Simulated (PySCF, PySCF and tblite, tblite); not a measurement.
# C₆H₁₀ClF: conformers and averaged spectra

Aim: find the conformers of C₆H₁₀ClF (`CC[C@@H](Cl)/C=C(\C)F`), weigh them, and average their properties.

Computed with tblite 0.8.0 (tight binding) and PySCF 2.14.0 (DFT, with response routines of our own); each step states its level. Atoms count from 0 throughout.

## (1) The molecule as given

18 atoms, charge 0, multiplicity 1; geometry from: MMFF94s geometry.

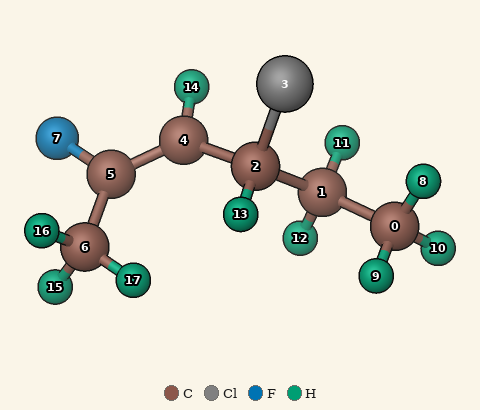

The starting geometry (carbon brown, chlorine grey, fluorine blue, hydrogen teal), atoms numbered.

## (2) GFN2-xTB relaxation, conformer 1

Job settings and geometry (Å):

```
{"job": {"xc": "GFN2-xTB", "basis": "xTB", "kind": "relax"}, "charge": 0, "multiplicity": 1}
C      2.613400    -0.786800     0.099200
C      1.485800     0.162100    -0.350200
C      0.365300     0.276700     0.688600
Cl     0.935800     1.058600     2.187000
C     -0.766500     1.118800     0.151800
C     -2.027500     0.738600    -0.131900
C     -2.606500    -0.624200     0.012000
F     -2.842700     1.705200    -0.603200
H      3.135100    -0.409400     0.983200
H      2.204600    -1.778800     0.336600
H      3.338400    -0.895000    -0.704100
H      1.917200     1.139900    -0.559100
H      1.076700    -0.221000    -1.275700
H      0.017900    -0.716900     0.972000
H     -0.526900     2.175400    -0.038100
H     -3.131900    -0.898700    -0.894800
H     -3.333700    -0.631300     0.836100
H     -1.863200    -1.406900     0.209800
```

Started as:

```
$ OMP_NUM_THREADS=1 python ens_run.py task.json out
```

One launch serves the whole session.

The log of the run:

```text
step      E/eV     max force
  0    -740.49834    1.959
  1    -740.54823    1.195
  2    -740.56764    0.511
  3    -740.57637    0.340
  4    -740.58566    0.210
  5    -740.58809    0.139
  6    -740.59050    0.112
  7    -740.59139    0.097
  8    -740.59242    0.094
  9    -740.59317    0.076
 10    -740.59381    0.074
 11    -740.59424    0.054
 12    -740.59463    0.049
 13    -740.59499    0.043
 14    -740.59527    0.039
 15    -740.59527    0.039
 16    -740.59538    0.028
 17    -740.59558    0.044
 18    -740.59566    0.031
 19    -740.59579    0.043
 20    -740.59598    0.050
 21    -740.59609    0.033
 22    -740.59621    0.030
 23    -740.59633    0.036
 24    -740.59651    0.051
 25    -740.59672    0.053
 26    -740.59695    0.037
 27    -740.59714    0.037
 28    -740.59731    0.034
 29    -740.59750    0.043
 30    -740.59770    0.041
 31    -740.59789    0.038
 32    -740.59803    0.032
 33    -740.59816    0.033
 34    -740.59832    0.032
 35    -740.59853    0.039
 36    -740.59874    0.039
 37    -740.59893    0.030
 38    -740.59910    0.031
 39    -740.59927    0.033
 40    -740.59945    0.041
 41    -740.59963    0.036
 42    -740.59979    0.031
 43    -740.59995    0.031
 44    -740.60014    0.044
 45    -740.60036    0.048
 46    -740.60054    0.033
 47    -740.60067    0.026
 48    -740.60078    0.028
 49    -740.60091    0.041
 50    -740.60105    0.042
 51    -740.60123    0.037
 52    -740.60148    0.046
 53    -740.60189    0.070
 54    -740.60256    0.110
 55    -740.60333    0.121
 56    -740.60385    0.117
 57    -740.60463    0.070
 58    -740.60511    0.052
 59    -740.60562    0.072
 60    -740.60632    0.102
 61    -740.60700    0.089
 62    -740.60762    0.067
 63    -740.60818    0.061
 64    -740.60884    0.085
 65    -740.60940    0.072
 66    -740.60979    0.051
 67    -740.61008    0.053
 68    -740.61044    0.052
 69    -740.61077    0.063
 70    -740.61107    0.050
 71    -740.61129    0.040
 72    -740.61159    0.050
 73    -740.61182    0.051
 74    -740.61206    0.033
 75    -740.61222    0.027
 76    -740.61239    0.038
 77    -740.61260    0.043
 78    -740.61289    0.050
 79    -740.61328    0.048
 80    -740.61375    0.053
 81    -740.61425    0.065
 82    -740.61471    0.064
 83    -740.61514    0.048
 84    -740.61549    0.066
 85    -740.61586    0.076
 86    -740.61630    0.052
 87    -740.61682    0.036
 88    -740.61698    0.045
 89    -740.61718    0.030
 90    -740.61733    0.024
 91    -740.61742    0.018
 92    -740.61750    0.024
 93    -740.61757    0.025
 94    -740.61764    0.026
 95    -740.61772    0.019
 96    -740.61779    0.019
 97    -740.61785    0.016
 98    -740.61789    0.015
 99    -740.61794    0.012
100    -740.61798    0.011
101    -740.61802    0.015
102    -740.61805    0.017
103    -740.61810    0.018
104    -740.61817    0.017
105    -740.61826    0.020
106    -740.61835    0.020
107    -740.61843    0.016
108    -740.61847    0.020
109    -740.61852    0.017
110    -740.61856    0.013
111    -740.61861    0.014
112    -740.61864    0.014
113    -740.61868    0.012
114    -740.61872    0.011
115    -740.61874    0.009
116    -740.61875    0.007
117    -740.61876    0.008
118    -740.61878    0.008
119    -740.61880    0.007
120    -740.61881    0.005
121    -740.61881    0.005
122    -740.61882    0.005
123    -740.61882    0.004
```

It took 2.6 s on 1 thread of AMD EPYC, shared host.

Relaxing gained 0.120 eV and moved the atoms by 0.53 Å on average (rms).

GFN2-xTB relaxation, conformer 2:

Job settings and geometry (Å):

```
{"job": {"xc": "GFN2-xTB", "basis": "xTB", "kind": "relax"}, "charge": 0, "multiplicity": 1}
C      1.924000    -0.273500    -0.776600
C      1.705800     0.119200     0.674500
C      0.261700    -0.029300     1.141600
Cl     0.152600     0.308300     2.891800
C     -0.671100     0.933600     0.452400
C     -1.707100     0.648600    -0.366100
C     -2.169600    -0.699500    -0.795400
F     -2.378100     1.713500    -0.856700
H      2.983900    -0.225400    -1.029900
H      1.564300    -1.292900    -0.959200
H      1.377700     0.404200    -1.450800
H      2.345200    -0.534900     1.301700
H      2.059900     1.144000     0.843700
H     -0.062900    -1.064300     1.015100
H     -0.478900     1.999700     0.632600
H     -2.284900    -0.720100    -1.868100
H     -3.145500    -0.911800    -0.342500
H     -1.485700    -1.513100    -0.519900
```

The log of the run:

```text
step      E/eV     max force
  0    -740.51236    2.084
  1    -740.56453    1.337
  2    -740.58508    0.507
  3    -740.59521    0.337
  4    -740.60477    0.214
  5    -740.60738    0.138
  6    -740.60970    0.112
  7    -740.61059    0.098
  8    -740.61152    0.095
  9    -740.61225    0.075
 10    -740.61289    0.078
 11    -740.61334    0.061
 12    -740.61369    0.052
 13    -740.61400    0.042
 14    -740.61427    0.037
 15    -740.61427    0.037
 16    -740.61439    0.031
 17    -740.61462    0.040
 18    -740.61471    0.029
 19    -740.61493    0.061
 20    -740.61514    0.070
 21    -740.61532    0.046
 22    -740.61548    0.033
 23    -740.61563    0.038
 24    -740.61582    0.059
 25    -740.61606    0.062
 26    -740.61630    0.042
 27    -740.61651    0.031
 28    -740.61668    0.038
 29    -740.61685    0.044
 30    -740.61701    0.034
 31    -740.61713    0.021
 32    -740.61721    0.019
 33    -740.61728    0.023
 34    -740.61738    0.025
 35    -740.61752    0.035
 36    -740.61769    0.037
 37    -740.61784    0.026
 38    -740.61797    0.025
 39    -740.61810    0.029
 40    -740.61826    0.041
 41    -740.61844    0.038
 42    -740.61859    0.031
 43    -740.61872    0.030
 44    -740.61886    0.039
 45    -740.61899    0.044
 46    -740.61909    0.030
 47    -740.61916    0.019
 48    -740.61922    0.025
 49    -740.61929    0.023
 50    -740.61936    0.021
 51    -740.61943    0.021
 52    -740.61951    0.024
 53    -740.61964    0.044
 54    -740.61982    0.056
 55    -740.62002    0.046
 56    -740.62020    0.034
 57    -740.62036    0.035
 58    -740.62058    0.054
 59    -740.62090    0.075
 60    -740.62124    0.065
 61    -740.62147    0.039
 62    -740.62161    0.031
 63    -740.62169    0.025
 64    -740.62175    0.029
 65    -740.62181    0.021
 66    -740.62189    0.020
 67    -740.62196    0.028
 68    -740.62208    0.036
 69    -740.62224    0.034
 70    -740.62243    0.037
 71    -740.62266    0.038
 72    -740.62296    0.063
 73    -740.62337    0.074
 74    -740.62381    0.051
 75    -740.62416    0.046
 76    -740.62447    0.039
 77    -740.62476    0.054
 78    -740.62503    0.052
 79    -740.62524    0.066
 80    -740.62548    0.036
 81    -740.62565    0.026
 82    -740.62574    0.029
 83    -740.62585    0.024
 84    -740.62592    0.019
 85    -740.62599    0.022
 86    -740.62605    0.026
 87    -740.62612    0.020
 88    -740.62618    0.013
 89    -740.62623    0.016
 90    -740.62626    0.017
 91    -740.62631    0.019
 92    -740.62636    0.018
 93    -740.62642    0.022
 94    -740.62650    0.026
 95    -740.62661    0.028
 96    -740.62673    0.038
 97    -740.62691    0.041
 98    -740.62713    0.043
 99    -740.62735    0.042
100    -740.62752    0.028
101    -740.62763    0.025
102    -740.62774    0.038
103    -740.62789    0.037
104    -740.62820    0.023
105    -740.62832    0.021
106    -740.62842    0.037
107    -740.62851    0.044
108    -740.62863    0.028
109    -740.62877    0.030
110    -740.62886    0.021
111    -740.62893    0.017
112    -740.62897    0.012
113    -740.62901    0.012
114    -740.62903    0.014
115    -740.62905    0.011
116    -740.62906    0.010
117    -740.62908    0.010
118    -740.62909    0.008
119    -740.62910    0.009
120    -740.62911    0.007
121    -740.62912    0.007
122    -740.62913    0.008
123    -740.62914    0.008
124    -740.62915    0.007
125    -740.62916    0.007
126    -740.62917    0.008
127    -740.62918    0.007
128    -740.62920    0.008
129    -740.62921    0.007
130    -740.62922    0.007
131    -740.62922    0.006
132    -740.62923    0.006
133    -740.62924    0.007
134    -740.62925    0.007
135    -740.62926    0.007
136    -740.62927    0.009
137    -740.62929    0.009
138    -740.62930    0.008
139    -740.62931    0.009
140    -740.62932    0.009
141    -740.62934    0.009
142    -740.62935    0.007
143    -740.62935    0.004
144    -740.62936    0.004
145    -740.62936    0.005
146    -740.62936    0.005
147    -740.62937    0.003
```

Run time: 2.9 s. Hardware: 1 thread of AMD EPYC, shared host.

The energy fell by 0.117 eV, and the atoms moved 0.38 Å (root mean square).

## (3) GFN2-xTB relaxation, conformer 3

Job settings and geometry (Å):

```
{"job": {"xc": "GFN2-xTB", "basis": "xTB", "kind": "relax"}, "charge": 0, "multiplicity": 1}
C      2.293200    -1.007800    -0.109500
C      1.276300    -0.489800     0.910200
C      0.470900     0.731600     0.503300
Cl     1.523100     2.162600     0.230100
C     -0.350900     0.511400    -0.736400
C     -1.682500     0.338600    -0.834300
C     -2.655300     0.286500     0.291500
F     -2.174000     0.175700    -2.074000
H      1.794400    -1.322500    -1.030900
H      3.029100    -0.248300    -0.352200
H      2.812600    -1.876400     0.290900
H      0.588100    -1.316500     1.164100
H      1.816000    -0.264000     1.857700
H     -0.176100     1.020100     1.335200
H      0.200100     0.516900    -1.680000
H     -3.326200    -0.571800     0.168200
H     -3.264100     1.195200     0.308300
H     -2.183400     0.165000     1.273100
```

The log of the run:

```text
step      E/eV     max force
  0    -740.46263    1.990
  1    -740.51192    1.182
  2    -740.52845    0.498
  3    -740.53798    0.345
  4    -740.54996    0.192
  5    -740.55216    0.138
  6    -740.55534    0.109
  7    -740.55639    0.097
  8    -740.55782    0.099
  9    -740.55867    0.079
 10    -740.55938    0.061
 11    -740.55997    0.070
 12    -740.56060    0.073
 13    -740.56111    0.049
 14    -740.56146    0.045
 15    -740.56174    0.050
 16    -740.56205    0.049
 17    -740.56239    0.048
 18    -740.56268    0.037
 19    -740.56268    0.037
 20    -740.56280    0.030
 21    -740.56300    0.040
 22    -740.56305    0.021
 23    -740.56315    0.050
 24    -740.56334    0.072
 25    -740.56346    0.045
 26    -740.56356    0.026
 27    -740.56365    0.045
 28    -740.56376    0.062
 29    -740.56387    0.053
 30    -740.56400    0.037
 31    -740.56412    0.035
 32    -740.56427    0.055
 33    -740.56444    0.059
 34    -740.56460    0.037
 35    -740.56476    0.034
 36    -740.56492    0.046
 37    -740.56511    0.064
 38    -740.56534    0.057
 39    -740.56553    0.034
 40    -740.56565    0.021
 41    -740.56572    0.027
 42    -740.56579    0.026
 43    -740.56587    0.031
 44    -740.56596    0.030
 45    -740.56605    0.028
 46    -740.56614    0.031
 47    -740.56627    0.037
 48    -740.56645    0.047
 49    -740.56667    0.050
 50    -740.56690    0.036
 51    -740.56709    0.034
 52    -740.56725    0.036
 53    -740.56741    0.041
 54    -740.56757    0.032
 55    -740.56772    0.030
 56    -740.56787    0.029
 57    -740.56803    0.037
 58    -740.56816    0.032
 59    -740.56825    0.025
 60    -740.56832    0.022
 61    -740.56839    0.030
 62    -740.56847    0.027
 63    -740.56855    0.019
 64    -740.56859    0.017
 65    -740.56866    0.025
 66    -740.56873    0.031
 67    -740.56880    0.024
 68    -740.56884    0.012
 69    -740.56888    0.014
 70    -740.56891    0.021
 71    -740.56895    0.022
 72    -740.56899    0.014
 73    -740.56902    0.014
 74    -740.56904    0.013
 75    -740.56908    0.018
 76    -740.56911    0.015
 77    -740.56914    0.012
 78    -740.56916    0.013
 79    -740.56920    0.015
 80    -740.56924    0.018
 81    -740.56928    0.018
 82    -740.56933    0.020
 83    -740.56939    0.020
 84    -740.56946    0.023
 85    -740.56955    0.021
 86    -740.56963    0.019
 87    -740.56970    0.019
 88    -740.56978    0.020
 89    -740.56984    0.023
 90    -740.56991    0.024
 91    -740.56999    0.021
 92    -740.57010    0.023
 93    -740.57018    0.024
 94    -740.57026    0.020
 95    -740.57034    0.021
 96    -740.57042    0.032
 97    -740.57051    0.039
 98    -740.57061    0.027
 99    -740.57070    0.025
100    -740.57078    0.026
101    -740.57086    0.043
102    -740.57098    0.040
103    -740.57114    0.026
104    -740.57120    0.022
105    -740.57128    0.020
106    -740.57136    0.021
107    -740.57148    0.021
108    -740.57161    0.027
109    -740.57174    0.029
110    -740.57183    0.031
111    -740.57193    0.033
112    -740.57202    0.027
113    -740.57213    0.021
114    -740.57220    0.019
115    -740.57230    0.020
116    -740.57236    0.018
117    -740.57240    0.029
118    -740.57246    0.015
119    -740.57252    0.014
120    -740.57258    0.014
121    -740.57260    0.015
122    -740.57263    0.014
123    -740.57266    0.014
124    -740.57270    0.016
125    -740.57272    0.013
126    -740.57276    0.016
127    -740.57280    0.016
128    -740.57285    0.014
129    -740.57288    0.010
130    -740.57290    0.008
131    -740.57292    0.007
132    -740.57292    0.009
133    -740.57293    0.006
134    -740.57293    0.004
```

It took 2.8 s on 1 thread of AMD EPYC, shared host.

The energy fell by 0.110 eV, and the atoms moved 0.28 Å (root mean square).

GFN2-xTB relaxation, conformer 4:

Job settings and geometry (Å):

```
{"job": {"xc": "GFN2-xTB", "basis": "xTB", "kind": "relax"}, "charge": 0, "multiplicity": 1}
C      1.837400    -0.044800     1.188400
C      1.010700    -1.001500     0.324600
C      0.660200    -0.429300    -1.035700
Cl    -0.182500    -1.651000    -2.041900
C     -0.149900     0.845200    -1.022000
C     -1.356200     1.108300    -0.495200
C     -2.260600     0.167500     0.216900
F     -1.792600     2.385400    -0.627600
H      2.743200     0.270000     0.669000
H      1.247100     0.849400     1.453000
H      2.123500    -0.530400     2.121900
H      1.606300    -1.921000     0.194000
H      0.117300    -1.304500     0.902600
H      1.590100    -0.221500    -1.577000
H      0.339100     1.692700    -1.522000
H     -1.961100    -0.879400     0.151800
H     -3.268700     0.248700    -0.193800
H     -2.312000     0.422500     1.281400
```

The log of the run:

```text
step      E/eV     max force
  0    -740.47259    1.503
  1    -740.51964    0.856
  2    -740.53643    0.480
  3    -740.54969    0.315
  4    -740.56096    0.195
  5    -740.56403    0.161
  6    -740.56786    0.120
  7    -740.56947    0.112
  8    -740.57122    0.113
  9    -740.57247    0.087
 10    -740.57352    0.089
 11    -740.57434    0.074
 12    -740.57517    0.095
 13    -740.57590    0.083
 14    -740.57648    0.070
 15    -740.57694    0.067
 16    -740.57751    0.065
 17    -740.57836    0.093
 18    -740.57948    0.087
 19    -740.58062    0.084
 20    -740.58161    0.085
 21    -740.58243    0.086
 22    -740.58319    0.076
 23    -740.58392    0.059
 24    -740.58455    0.072
 25    -740.58513    0.071
 26    -740.58569    0.071
 27    -740.58621    0.050
 28    -740.58673    0.061
 29    -740.58729    0.076
 30    -740.58790    0.071
 31    -740.58843    0.046
 32    -740.58879    0.041
 33    -740.58904    0.038
 34    -740.58904    0.038
 35    -740.58916    0.028
 36    -740.58947    0.035
 37    -740.58956    0.037
 38    -740.58978    0.038
 39    -740.59002    0.034
 40    -740.59018    0.036
 41    -740.59037    0.040
 42    -740.59059    0.037
 43    -740.59081    0.032
 44    -740.59098    0.024
 45    -740.59111    0.028
 46    -740.59121    0.025
 47    -740.59130    0.020
 48    -740.59141    0.025
 49    -740.59153    0.027
 50    -740.59166    0.030
 51    -740.59177    0.027
 52    -740.59186    0.024
 53    -740.59194    0.021
 54    -740.59203    0.024
 55    -740.59211    0.028
 56    -740.59219    0.027
 57    -740.59228    0.027
 58    -740.59239    0.030
 59    -740.59251    0.033
 60    -740.59263    0.033
 61    -740.59276    0.035
 62    -740.59294    0.043
 63    -740.59316    0.043
 64    -740.59335    0.035
 65    -740.59348    0.032
 66    -740.59360    0.032
 67    -740.59372    0.043
 68    -740.59384    0.035
 69    -740.59392    0.014
 70    -740.59395    0.014
 71    -740.59397    0.012
 72    -740.59400    0.015
 73    -740.59402    0.011
 74    -740.59404    0.008
 75    -740.59405    0.007
 76    -740.59405    0.008
 77    -740.59407    0.008
 78    -740.59408    0.009
 79    -740.59410    0.012
 80    -740.59413    0.012
 81    -740.59415    0.012
 82    -740.59418    0.013
 83    -740.59421    0.011
 84    -740.59423    0.010
 85    -740.59424    0.009
 86    -740.59426    0.007
 87    -740.59427    0.009
 88    -740.59427    0.009
 89    -740.59428    0.006
 90    -740.59428    0.005
 91    -740.59429    0.004
 92    -740.59430    0.005
 93    -740.59430    0.006
 94    -740.59430    0.008
 95    -740.59431    0.009
 96    -740.59432    0.010
 97    -740.59434    0.009
 98    -740.59435    0.009
 99    -740.59436    0.007
100    -740.59437    0.006
101    -740.59437    0.006
102    -740.59438    0.005
103    -740.59438    0.006
104    -740.59439    0.008
105    -740.59440    0.006
106    -740.59440    0.009
107    -740.59441    0.006
108    -740.59442    0.005
109    -740.59442    0.006
110    -740.59443    0.007
111    -740.59444    0.008
112    -740.59444    0.006
113    -740.59445    0.005
114    -740.59445    0.005
115    -740.59446    0.005
116    -740.59446    0.003
```

Run time: 2.3 s. Hardware: 1 thread of AMD EPYC, shared host.

The energy fell by 0.122 eV, and the atoms moved 0.15 Å (root mean square).

(Part 1 of 3 ends here.)
